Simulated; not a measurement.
Geometry relaxation of InSb

The run: geometry relaxation of InSb (2 atoms in the cell). Method and program: DFT, PBE, PAW with the program's default frozen-core files, scalar-relativistic, no spin polarisation.

The structure was built on a prototype by a generator; it need not be a known phase. It belongs to a series of runs on one base structure; here: cell relaxed at zero pressure. Figures and captions count atoms from 1; the log counts them from 0 in places.

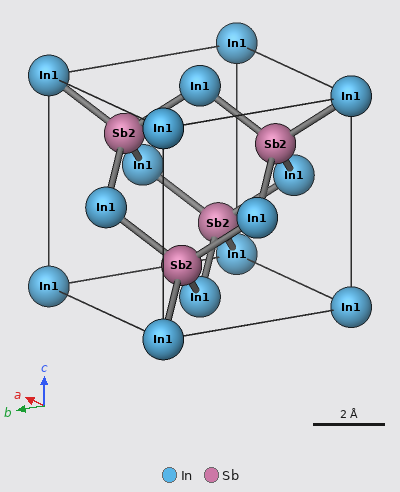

Figure 1. The starting structure (ball-and-stick view of the cell 4 times as large as that of the calculation, set on its symmetry axes, seen at an oblique angle; atoms are numbered from 1 in the order of the input). Near neighbours in the crystal (not all of them lie inside the picture): In has 4 Sb at 2.69 Å; Sb has 4 In at 2.69 Å.

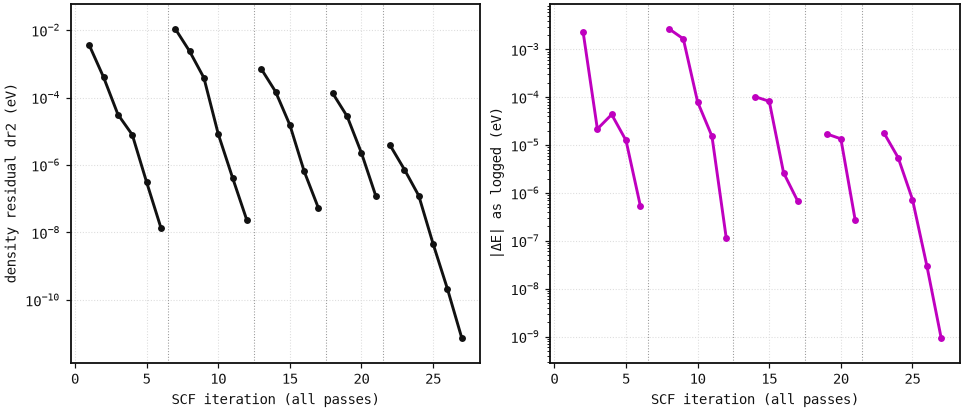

Figure 2. Convergence of the self-consistent field: density residual dr2 and size of the energy change against the SCF iteration. The dotted lines part the SCF passes of the relaxation: geometry steps, rejected trials and re-solves on a re-selected basis. The 5 passes take 4 to 6 iterations each, 27 in all.

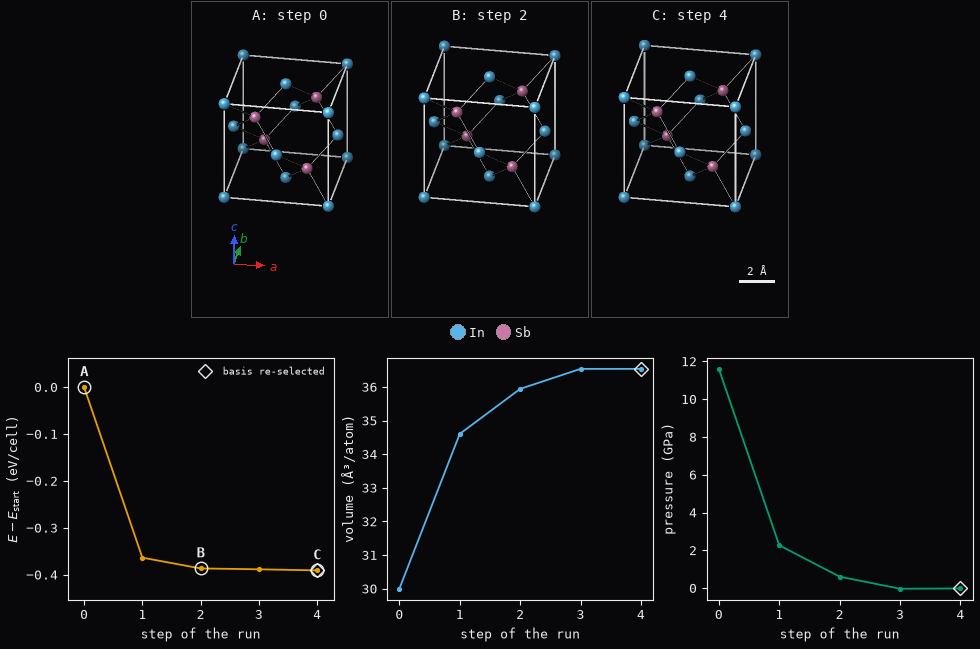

Figure 3. Frames of the relaxation (ball-and-stick view of the cell 4 times as large as that of the calculation, set on its symmetry axes, seen at an oblique angle) above the curves, on which the letters mark them (the first geometry is step 0 here and step 1 in the log).

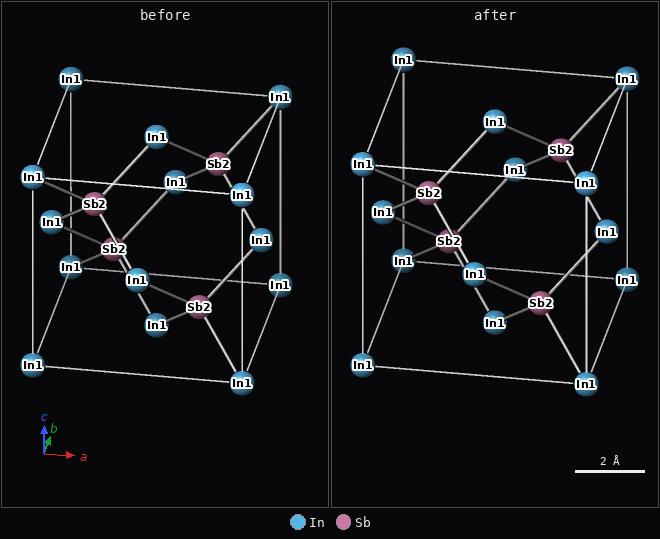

Figure 4. Before (left) and after (right) the relaxation, at one scale (ball-and-stick view of the cell 4 times as large as that of the calculation, set on its symmetry axes, seen at an oblique angle). No atom moves by more than 0.005 Å relative to the cell. Cell: a = b = c 6.214 → 6.637 Å (+6.8 %). Volume +21.8 %. Distances before and after: In1–Sb2 2.691 → 2.874 Å. The space group stays F-43m (No. 216). After 3 geometry steps the energy has fallen by 0.388 eV per cell of the calculation. All forces vanish by symmetry, so only the cell relaxes. Pressure: 11.60 GPa at the start and −0.02 GPa at the end. A last SCF at the same geometry on a re-selected plane-wave basis shifts the energy by −2.4 meV per cell of the calculation. (Atoms are counted from 1 in the order of the input.)

The input and output of the run follow.

Input file:
```yaml
crystal:
  lattice:
    - [0.0, 3.107232506, 3.107232506]
    - [3.107232506, 0.0, 3.107232506]
    - [3.107232506, 3.107232506, 0.0]
  atoms:
    - { symbol: In, position: [0.0, 0.0, 0.0] }
    - { symbol: Sb, position: [0.25, 0.25, 0.25] }
kpoints:
  mp_grid: { grid: [11, 11, 11] }
scf:
  occupations: { method: fermi_dirac, width: 0.1 }
hamiltonian:
  xc: pbe
  pseudopotentials: { kind: paw }
output:
  forces: true
  stress: true
relax:
  f_tol: 0.005
  max_steps: 40
  cell: {}
```

Launch command:
```bash
dft run input.yaml --threads 1 --pin off --max-ram 2048MiB --backend cpu --events-out ev --progress --plain --runs-dir out
```

The program's output:
```
Engine: dft, aarch64-unknown-linux-gnu
Pseudopotentials: kind: paw
Pseudopotential: In, paw, valence charge 13, recommended cutoff 420 eV (normal), In.paw
Pseudopotential: Sb, paw, valence charge 15, recommended cutoff 420 eV (normal), Sb.paw
Functional definition: PBE
  parameter kappa = 0.804
  parameter beta = 0.06672455060314922
  exchange = pbe_x(kappa = kappa, mu = beta*pi^2/3)
  correlation = pbe_c(beta = beta)
Crystal: 2 atoms, lattice volume = 60.000 Å³
Basis set: ecut = 420 eV, 1211 PW (Γ), exchange–correlation on 60×60×60 points (8 copies of the dense FFT grid, shifted against one another)
Bands: 18, of which v1, the nominal top of the filled ones, is band 14 counted from 1 (13 counted from 0)
Symmetry: 24 space group operations
Space group: F-43m (ITA 216), of the structure as read, at distance tolerance 3.9e-5 Å
k-points: 56 of 1331 (time reversal used)
Non-local potential: In, projectors of the file, l = 0: 2, l = 1: 2, l = 2: 2, l = 3: 2
Non-local potential: Sb, projectors of the file, l = 0: 2, l = 1: 2, l = 2: 2, l = 3: 2
PAW form: soft (Blöchl's): semilocal exchange-correlation on the pseudo side does not see the compensation charge
PAW one-centre angular grid: In, 590 points (default); XC on 64 Gauss nodes
PAW one-centre angular grid: Sb, 590 points (default); XC on 64 Gauss nodes
Initial density: superposition of atomic densities (neutral atoms: chi_scale 0, normalization atom), corrected by the library's trained network
Initial wavefunctions: pseudopotential atomic-orbital guess
Functional: x = pbe(κ = 0.804, μ = 0.2195149727645171), c = pbe(β = 0.06672455060314922)
SCF iter   1: F=—  HF=-12082.200023 eV  |F-HF|=—  |Δ(HF+E_count)|=         —  Δρ=1.74e-3  dr2=3.53e-3  ethr=1.77e-3  ⟨swp⟩=5.7  Hψ=5291  notcnv=0
preconditioner: auto → none  [insulator: Δε(μ)=0.537 eV  Ē_g=14.607 eV  σ=0.100 eV  W_gap=0.84  n_scr=14 (ndim 8)  ℏωp=20.3 eV  f_vac=0.072  D(μ)=0.01/eV (n_scr^D=0)  ε∞_Penn≈2.9]
SCF iter   2: F=—  HF=-12082.197664 eV  |F-HF|=—  |Δ(HF+E_count)|=   2.36e-3  Δρ=8.49e-4  dr2=3.96e-4  ethr=1.26e-5  ⟨swp⟩=2.3  Hψ=2217  notcnv=0
SCF iter   3: F=—  HF=-12082.197642 eV  |F-HF|=—  |Δ(HF+E_count)|=   2.17e-5  Δρ=2.30e-4  dr2=3.13e-5  ethr=1.42e-6  ⟨swp⟩=2.0  Hψ=1511  notcnv=0
SCF iter   4: F=—  HF=-12082.197686 eV  |F-HF|=—  |Δ(HF+E_count)|=   4.36e-5  Δρ=1.05e-4  dr2=7.86e-6  ethr=1.12e-7  ⟨swp⟩=2.0  Hψ=1220  notcnv=0
SCF iter   5: F=—  HF=-12082.197698 eV  |F-HF|=—  |Δ(HF+E_count)|=   1.25e-5  Δρ=2.00e-5  dr2=3.10e-7  ethr=2.81e-8  ⟨swp⟩=2.0  Hψ=1243  notcnv=0
SCF iter   6: F=-12082.197699 eV  HF=-12082.197699 eV  |F-HF|=1.21e-9  |Δ(HF+E_count)|=   5.38e-7  Δρ=4.01e-6  dr2=1.37e-8  ethr=3.57e-10  ⟨swp⟩=5.0  Hψ=3516  notcnv=0
SCF 1 converged in 6 iterations: F = -12082.197699 eV  dr2 = 1.37e-8
  greatest PAW one-centre occupation: 0.995 electrons in one spin orbital (limit 2), on the Sb atom at site 1 (counted from 0), in its partial waves of l = 2
relax step   1: F+E_penalty+E_count = -12082.19769871 eV  Δ(F+E_penalty+E_count) = +0.000e0 eV  max|allowed force component| = 1.943e-16 eV/Å  Δτ_max = 0.0000 Å  P = +11.605 GPa  Ω = 60.000 Å³  (6 SCF iters, dr2 threshold 1.00e-7 eV, accepted)
Crystal: 2 atoms, lattice volume = 69.210 Å³
Basis set: ecut = 420 eV, 1363 PW (Γ), exchange–correlation on 60×60×60 points (8 copies of the dense FFT grid, shifted against one another)
Initial density: handed on by an earlier stage of this run
Initial wavefunctions: those handed on with the density
iter 1 solved again at ethr=4.02e-5 eV; its pass at ethr=3.10e-3 eV (dr2=1.12e-2 eV) is discarded
SCF iter   1: F=—  HF=-12082.556897 eV  |F-HF|=—  |Δ(HF+E_count)|=         —  Δρ=3.67e-3  dr2=1.09e-2  ethr=4.02e-5  ⟨swp⟩=1.0  Hψ=6995  notcnv=0
preconditioner: auto → none  [insulator: Δε(μ)=0.526 eV  Ē_g=13.981 eV  σ=0.100 eV  W_gap=0.85  n_scr=14 (ndim 8)  ℏωp=18.9 eV  f_vac=0.128  D(μ)=0.03/eV (n_scr^D=0)  ε∞_Penn≈2.8]
SCF iter   2: F=—  HF=-12082.559582 eV  |F-HF|=—  |Δ(HF+E_count)|=   2.69e-3  Δρ=1.85e-3  dr2=2.36e-3  ethr=3.88e-5  ⟨swp⟩=2.0  Hψ=1104  notcnv=0
SCF iter   3: F=—  HF=-12082.561245 eV  |F-HF|=—  |Δ(HF+E_count)|=   1.66e-3  Δρ=5.72e-4  dr2=3.84e-4  ethr=8.44e-6  ⟨swp⟩=3.0  Hψ=1839  notcnv=0
SCF iter   4: F=—  HF=-12082.561166 eV  |F-HF|=—  |Δ(HF+E_count)|=   7.95e-5  Δρ=1.38e-4  dr2=8.32e-6  ethr=1.37e-6  ⟨swp⟩=2.0  Hψ=1513  notcnv=0
SCF iter   5: F=—  HF=-12082.561181 eV  |F-HF|=—  |Δ(HF+E_count)|=   1.53e-5  Δρ=2.74e-5  dr2=4.20e-7  ethr=2.97e-8  ⟨swp⟩=3.0  Hψ=1797  notcnv=0
SCF iter   6: F=-12082.561181 eV  HF=-12082.561181 eV  |F-HF|=3.43e-8  |Δ(HF+E_count)|=   1.13e-7  Δρ=4.81e-6  dr2=2.30e-8  ethr=7.14e-10  ⟨swp⟩=4.9  Hψ=3700  notcnv=0
SCF 2 converged in 6 iterations: F = -12082.561181 eV  dr2 = 2.30e-8
relax step   2: F+E_penalty+E_count = -12082.56118094 eV  Δ(F+E_penalty+E_count) = -3.635e-1 eV  max|allowed force component| = 7.286e-17 eV/Å  Δτ_max = 0.0000 Å  P = +2.268 GPa  Ω = 69.210 Å³  energy of the carried Pulay correction = -2.202e-3 eV  (6 SCF iters, dr2 threshold 2.00e-7 eV, accepted)
Crystal: 2 atoms, lattice volume = 71.887 Å³
Basis set: ecut = 420 eV, 1411 PW (Γ), exchange–correlation on 60×60×60 points (8 copies of the dense FFT grid, shifted against one another)
iter 1 solved again at ethr=2.80e-6 eV; its pass at ethr=3.10e-3 eV (dr2=7.84e-4 eV) is discarded
SCF iter   1: F=—  HF=-12082.583970 eV  |F-HF|=—  |Δ(HF+E_count)|=         —  Δρ=9.29e-4  dr2=7.10e-4  ethr=2.80e-6  ⟨swp⟩=2.0  Hψ=6735  notcnv=0
preconditioner: auto → none  [insulator: Δε(μ)=0.460 eV  Ē_g=13.814 eV  σ=0.100 eV  W_gap=0.81  n_scr=14 (ndim 8)  ℏωp=18.6 eV  f_vac=0.120  D(μ)=0.04/eV (n_scr^D=0)  ε∞_Penn≈2.8]
SCF iter   2: F=—  HF=-12082.584074 eV  |F-HF|=—  |Δ(HF+E_count)|=   1.03e-4  Δρ=4.60e-4  dr2=1.50e-4  ethr=2.53e-6  ⟨swp⟩=1.6  Hψ=1042  notcnv=0
SCF iter   3: F=—  HF=-12082.584156 eV  |F-HF|=—  |Δ(HF+E_count)|=   8.22e-5  Δρ=1.13e-4  dr2=1.54e-5  ethr=5.34e-7  ⟨swp⟩=2.3  Hψ=1398  notcnv=0
SCF iter   4: F=—  HF=-12082.584153 eV  |F-HF|=—  |Δ(HF+E_count)|=   2.64e-6  Δρ=3.79e-5  dr2=6.50e-7  ethr=5.49e-8  ⟨swp⟩=2.0  Hψ=1513  notcnv=0
SCF iter   5: F=-12082.584154 eV  HF=-12082.584154 eV  |F-HF|=2.69e-8  |Δ(HF+E_count)|=   6.65e-7  Δρ=8.86e-6  dr2=5.21e-8  ethr=7.14e-10  ⟨swp⟩=5.0  Hψ=3490  notcnv=0
SCF 3 converged in 5 iterations: F = -12082.584154 eV  dr2 = 5.21e-8
relax step   3: F+E_penalty+E_count = -12082.58415389 eV  Δ(F+E_penalty+E_count) = -2.297e-2 eV  max|allowed force component| = 5.782e-17 eV/Å  Δτ_max = 0.0000 Å  P = +0.607 GPa  Ω = 71.887 Å³  energy of the carried Pulay correction = -2.784e-3 eV  (5 SCF iters, dr2 threshold 2.00e-7 eV, accepted)
Crystal: 2 atoms, lattice volume = 73.078 Å³
iter 1 solved again at ethr=6.51e-7 eV; its pass at ethr=3.10e-3 eV (dr2=1.82e-4 eV) is discarded
SCF iter   1: F=—  HF=-12082.585980 eV  |F-HF|=—  |Δ(HF+E_count)|=         —  Δρ=4.00e-4  dr2=1.32e-4  ethr=6.51e-7  ⟨swp⟩=2.8  Hψ=6728  notcnv=0
preconditioner: auto → none  [insulator: Δε(μ)=0.433 eV  Ē_g=13.750 eV  σ=0.100 eV  W_gap=0.79  n_scr=14 (ndim 8)  ℏωp=18.4 eV  f_vac=0.121  D(μ)=0.05/eV (n_scr^D=0)  ε∞_Penn≈2.8]
SCF iter   2: F=—  HF=-12082.585998 eV  |F-HF|=—  |Δ(HF+E_count)|=   1.72e-5  Δρ=1.97e-4  dr2=2.77e-5  ethr=4.71e-7  ⟨swp⟩=1.5  Hψ=1037  notcnv=0
SCF iter   3: F=—  HF=-12082.586011 eV  |F-HF|=—  |Δ(HF+E_count)|=   1.35e-5  Δρ=4.24e-5  dr2=2.27e-6  ethr=9.88e-8  ⟨swp⟩=2.0  Hψ=1234  notcnv=0
SCF iter   4: F=-12082.586011 eV  HF=-12082.586011 eV  |F-HF|=5.34e-8  |Δ(HF+E_count)|=   2.71e-7  Δρ=1.54e-5  dr2=1.21e-7  ethr=7.14e-10  ⟨swp⟩=4.0  Hψ=4459  notcnv=0
SCF 4 converged in 4 iterations: F = -12082.586011 eV  dr2 = 1.21e-7
relax step   4: F+E_penalty+E_count = -12082.58601089 eV  Δ(F+E_penalty+E_count) = -1.857e-3 eV  max|allowed force component| = 6.245e-17 eV/Å  Δτ_max = 0.0000 Å  P = -0.032 GPa  Ω = 73.078 Å³  energy of the carried Pulay correction = -3.036e-3 eV  (4 SCF iters, dr2 threshold 2.00e-7 eV, accepted)
Basis set: ecut = 420 eV, 1411 PW (Γ), exchange–correlation on 64×64×64 points (8 copies of the dense FFT grid, shifted against one another)
Initial wavefunctions: pseudopotential atomic-orbital guess (no wavefunctions were taken with the density)
iter 1 solved again at ethr=5.48e-7 eV; its pass at ethr=3.10e-3 eV (dr2=1.54e-4 eV) is discarded
SCF iter   1: F=—  HF=-12082.588337 eV  |F-HF|=—  |Δ(HF+E_count)|=         —  Δρ=1.64e-4  dr2=3.82e-6  ethr=5.48e-7  ⟨swp⟩=3.1  Hψ=7862  notcnv=0
preconditioner: auto → none  [insulator: Δε(μ)=0.434 eV  Ē_g=13.749 eV  σ=0.100 eV  W_gap=0.79  n_scr=14 (ndim 8)  ℏωp=18.4 eV  f_vac=0.118  D(μ)=0.05/eV (n_scr^D=0)  ε∞_Penn≈2.8]
SCF iter   2: F=—  HF=-12082.588355 eV  |F-HF|=—  |Δ(HF+E_count)|=   1.81e-5  Δρ=7.13e-5  dr2=7.33e-7  ethr=1.36e-8  ⟨swp⟩=2.0  Hψ=1513  notcnv=0
SCF iter   3: F=—  HF=-12082.588360 eV  |F-HF|=—  |Δ(HF+E_count)|=   5.46e-6  Δρ=2.40e-5  dr2=1.23e-7  ethr=2.62e-9  ⟨swp⟩=2.9  Hψ=1545  notcnv=0
SCF iter   4: F=—  HF=-12082.588361 eV  |F-HF|=—  |Δ(HF+E_count)|=   7.29e-7  Δρ=4.46e-6  dr2=4.62e-9  ethr=4.39e-10  ⟨swp⟩=2.0  Hψ=1514  notcnv=0
SCF iter   5: F=—  HF=-12082.588361 eV  |F-HF|=—  |Δ(HF+E_count)|=   3.04e-8  Δρ=8.96e-7  dr2=2.14e-10  ethr=1.65e-11  ⟨swp⟩=3.0  Hψ=1837  notcnv=0
SCF iter   6: F=-12082.588361 eV  HF=-12082.588361 eV  |F-HF|=4.37e-11  |Δ(HF+E_count)|=  9.39e-10  Δρ=1.40e-7  dr2=7.50e-12  ethr=1.00e-12  ⟨swp⟩=6.9  Hψ=4865  notcnv=0
SCF 5 converged in 6 iterations: F = -12082.588361 eV  dr2 = 7.50e-12
relax step   5: F+E_penalty+E_count = -12082.58836103 eV  Δ(F+E_penalty+E_count) = -2.350e-3 eV  max|allowed force component| = 6.245e-17 eV/Å  Δτ_max = 0.0000 Å  P = -0.018 GPa  Ω = 73.078 Å³  stress off target by 1.80e-2 GPa  SCF on the basis re-selected at this cell (its energy is not comparable with the rows above)  (6 SCF iters)
basis re-selected at this cell: Δ(F+E_penalty+E_count) = -2.350e-3 eV, ΔP = +0.014 GPa vs the last step (what re-selecting the basis moved, of the pressure what is left beyond the Pulay correction that the steps carried, after the strain that the cell walked since its last selection, with what the two solves' SCF thresholds leave and, on support functions, any second-order correction that the steps lacked; it is no measure of the basis error at this ecutwfc). The dense FFT grid was sized anew with the basis: this SCF ran on 32×32×32 points, the steps before it on 30×30×30, so part of this shift can come from that change (see relax.cell in the input reference). This SCF's stress stands 1.80e-2 GPa from its target on what of the cell is left free (relax.cell.stress_tol is 5.00e-2 GPa) and its largest allowed force component is 6.25e-17 eV/Å (relax.f_tol is 5.00e-3 eV/Å): within both
SCF converged after 6 iterations
Free energy (F): -12082.588361 eV
Harris-Foulkes:  -12082.588361 eV  (|F-HF|=4.37e-11)
Internal energy: -12082.586212 eV  (E = F + TS)
E sigma→0 (E₀):  -12082.587287 eV
Entropy (-TS):   -0.002149 eV (-1.074 meV/atom)
Fermi energy:    6.686080 eV
--- Per-component energies (eV) ---
  E_band       = -281.408036
  E_kinetic    = 449.078579
  E_local      = -3290.300549  (includes V_loc(G=0)·N_el)
  E_nonlocal   = 729.673552
  E_hartree    = 1412.078892
  E_xc         = -353.015622
  E_vxc        = -194.571925  (∫ρ·V_xc dr)
  E_paw        = -8731.083774  (= ΣΔE_a)
  E_vpaw       = -799.445555  (= ΣTr[D̂ρ^β])
  E_aug_tail   = 0.000024  (compensation charges beyond the density's cutoff)
  E_ewald      = -2299.017313
  E_smearing   = -0.002149  (= −TS)
  E_closure    = -0.000000  (closes the sum)
  Σ components = -12082.588361   (vs F -12082.588361, Δ=0.00e0)
--- Forces (eV/Å), atoms counted from 1 ---
  atom   1  In    -0.00000000    -0.00000000    -0.00000000
  atom   2  Sb    -0.00000000     0.00000000     0.00000000
  max |Σ_I F_I| component: 6.94e-17 eV/Å
--- Stress (GPa, compression-positive) ---
       -0.017993       0.000000       0.000000
        0.000000      -0.017993       0.000000
       -0.000000       0.000000      -0.017993
  P = ⅓ Tr σ = -0.0180 GPa (-0.180 kbar)
--- Relaxed structure (4 steps of the walk, 4 accepted, 1 SCFs on fresh bases) ---
  F+E_penalty+E_count = -12082.58836103 eV   max|allowed force component| = 6.245e-17 eV/Å   (the final SCF, on the basis selected at the relaxed cell)
  cell:  # Å, volume = 73.0784 Å³
    - [2.6978145012830566e-33, 3.3183302269156476, 3.3183302269156476]
    - [3.3183302269156476, 4.846800252703629e-33, 3.3183302269156476]
    - [3.3183302269156476, 3.3183302269156476, 4.6740353551987216e-33]
  atoms:
    - { symbol: In, position: [-8.509634584395799e-34, 9.155282124941761e-34, 8.612938190883153e-34] }
    - { symbol: Sb, position: [0.24999999999999997, 0.24999999999999997, 0.24999999999999997] }
```

Trajectory as extended XYZ (Å, eV, eV/Å), 5 frames, from step=1 to step=5:
```
2
Lattice="0.0000 3.1072 3.1072 3.1072 0.0000 3.1072 3.1072 3.1072 0.0000" Properties=species:S:1:pos:R:3:forces:R:3 step=1 energy=-12082.19770 pressure_GPa=11.60
In    0.0000    0.0000    0.0000    0.0000   0.0000   0.0000
Sb    1.5536    1.5536    1.5536    0.0000   0.0000   0.0000
2
Lattice="0.0000 3.2587 3.2587 3.2587 0.0000 3.2587 3.2587 3.2587 0.0000" Properties=species:S:1:pos:R:3:forces:R:3 step=2 energy=-12082.56118 pressure_GPa=2.27
In    0.0000    0.0000    0.0000    0.0000   0.0000   0.0000
Sb    1.6294    1.6294    1.6294    0.0000   0.0000   0.0000
2
Lattice="0.0000 3.3002 3.3002 3.3002 0.0000 3.3002 3.3002 3.3002 0.0000" Properties=species:S:1:pos:R:3:forces:R:3 step=3 energy=-12082.58415 pressure_GPa=0.61
In    0.0000    0.0000    0.0000    0.0000   0.0000   0.0000
Sb    1.6501    1.6501    1.6501    0.0000   0.0000   0.0000
2
Lattice="0.0000 3.3183 3.3183 3.3183 0.0000 3.3183 3.3183 3.3183 0.0000" Properties=species:S:1:pos:R:3:forces:R:3 step=4 energy=-12082.58601 pressure_GPa=-0.03
In    0.0000    0.0000    0.0000    0.0000   0.0000   0.0000
Sb    1.6592    1.6592    1.6592    0.0000   0.0000   0.0000
2
Lattice="0.0000 3.3183 3.3183 3.3183 0.0000 3.3183 3.3183 3.3183 0.0000" Properties=species:S:1:pos:R:3:forces:R:3 step=5 energy=-12082.58836 pressure_GPa=-0.02
In    0.0000    0.0000    0.0000    0.0000   0.0000   0.0000
Sb    1.6592    1.6592    1.6592    0.0000   0.0000   0.0000
```

Summary:

- outcome: converged
- space group (tolerance 0.01 Å): F-43m (216)
- electrons treated: 28
- free energy: −12082.5884 eV
- Fermi energy: 6.686 eV
- pressure: −0.02 GPa
- final volume: 73.08 Å³
- largest force (length of the vector) at the end: under 0.001 eV/Å
- final cell: a = 4.693 Å, b = 4.693 Å, c = 4.693 Å, α = 60.00°, β = 60.00°, γ = 60.00°
- hardware: 1 thread of Arm Neoverse V1, 24 GiB of memory available, shared host
- wall time: 30 s
- peak memory: 0.41 GiB
